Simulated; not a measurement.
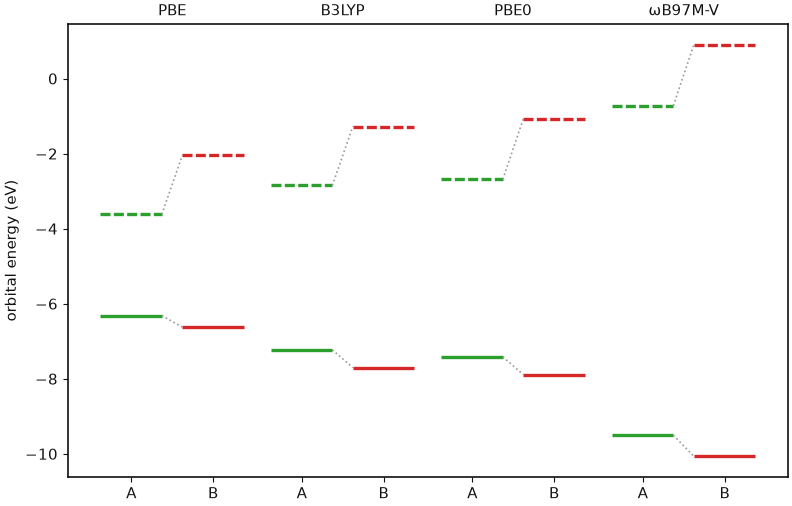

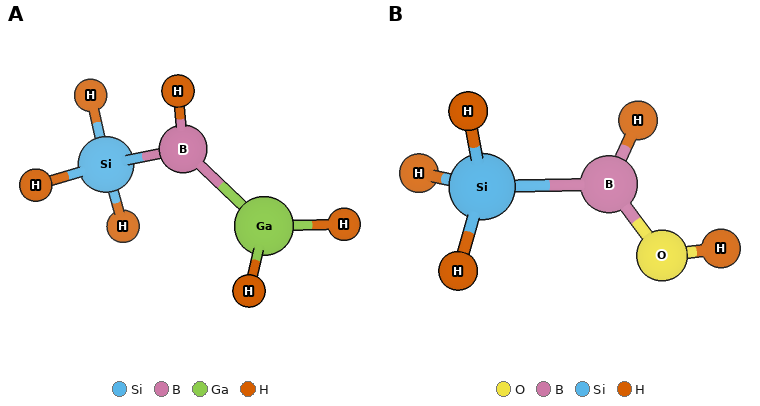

One change: A, GaBSiH₆ (SMILES [SiH3][BH][GaH2]), becomes B, BSiH₅O (SMILES OB[SiH3]). GaH₂ on B is replaced by OH. HOMO (solid) and LUMO (dashed) computed in def2-TZVPP at PBE0-D4/def2-TZVP geometries, both minima by their frequencies, gas phase. Empty levels above zero depend strongly on the basis.

> What does the change do to HOMO and LUMO?

PBE: the HOMO falls by 0.31 eV, the LUMO rises by 1.57 eV, and the separation goes from 2.70 to 4.58 eV. B3LYP: the HOMO falls by 0.48 eV, the LUMO rises by 1.57 eV, and the separation goes from 4.38 to 6.43 eV. PBE0: the HOMO falls by 0.47 eV, the LUMO rises by 1.61 eV, and the separation goes from 4.73 to 6.82 eV. ωB97M-V: the HOMO falls by 0.56 eV, the LUMO rises by 1.62 eV, and the separation goes from 8.78 to 10.96 eV.

> Do the functionals agree on the effect?

They agree on the direction for both levels; the HOMO shift lies between −0.56 and −0.31 eV and the LUMO shift between 1.57 and 1.62 eV, while the separations themselves differ by up to 6.4 eV between functionals.
